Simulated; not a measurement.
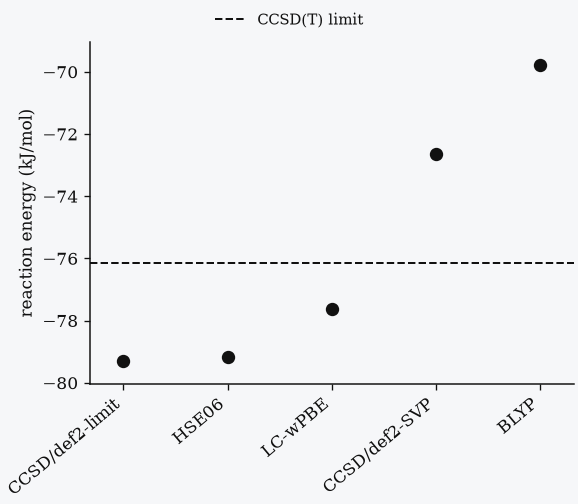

Electronic reaction energy of CH₃FOTe (OC(F)[TeH]) + PH₃ (P) → PH₃Te (P[TeH]) + CH₃FO (OCF) (SMILES in brackets) at several levels (functionals in def2-TZVPP unless a basis is named), isolated molecules at PBE0-D4 triple-zeta geometries, minima by their frequencies, no zero-point or thermal terms. The line is frozen-core CCSD(T) at the basis limit (MP2 extrapolated from triple and quadruple zeta, plus CCSD(T) less MP2 in a smaller set). The distance of CCSD/def2-SVP to the limit includes basis error. Core potentials past Kr. The limit lies 4.4 kJ/mol from CCSD(T)/def2-TZVPP, so the line itself is uncertain by a part of that.

### What range do the values span, the line included?

From −79.3 kJ/mol (CCSD/def2-limit) to −69.8 kJ/mol (BLYP).

### What do zero-point energy and temperature add?

Zero-point change 11.6 kJ/mol; at 298.15 K and 1 bar the CCSD(T) limit plus thermal terms gives an enthalpy of reaction of −66.2 and a free energy of −70.6 kJ/mol (harmonic PBE0-D4 modes, ideal gas).

Caveats: outer-core shells are correlated without core-valence functions, which makes the correlated values less sure; spin-orbit coupling is left out, and with Te it can shift these values.
